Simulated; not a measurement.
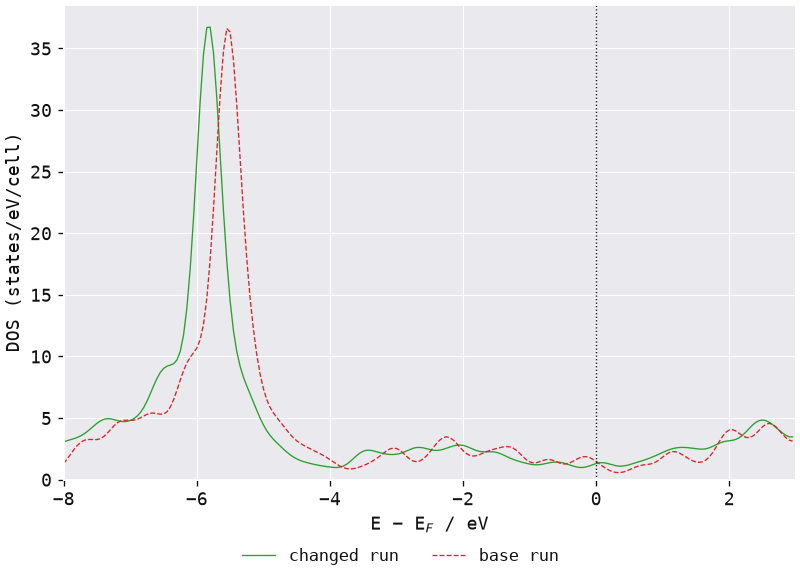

Densities of states of two runs on LuSi$_{2}$Au$_{2}$, space group I4/mmm, 5 atoms in the cell, each from its own Fermi level, built from the levels of each run's k mesh with Gaussians 0.4 eV wide, which blur the band edges.

Base run: DFT with PBE, PAW plane waves, no spin polarisation, 5×5×5 k mesh, 420 eV cutoff.

The second run changes kpoints.mp_grid.grid from [5, 5, 5] to [8, 8, 8], scf.eigensolver.kind from the default to davidson, scf.mixing.algorithm from the default to broyden and scf.mixing.beta from the default to 0.05.

### What do the changes do to the electronic structure?

Both runs have no gap on their mesh. The finer mesh has more levels, so its curve is smoother. The free energy rises by 2.6 meV an atom.

On the base run: The structure was built from a prototype or by substitution, so it need not be a known phase. The atoms aren't at rest in this cell (largest force 0.4 eV/Å), so the relaxed material can differ. Spin-orbit coupling is left out, which matters for Au and Lu.

Cost: of two timed runs behind this (inputs of 5 atoms), the shorter took 6.9 s of wall time and the longer 32 s, on one thread of Arm Neoverse V1. Launch command: `dft run input.yaml --threads 1 --pin off --max-ram 2560MiB --backend cpu --events-out ev --progress --plain --runs-dir out`. The hosts were shared, and the program was a development build.
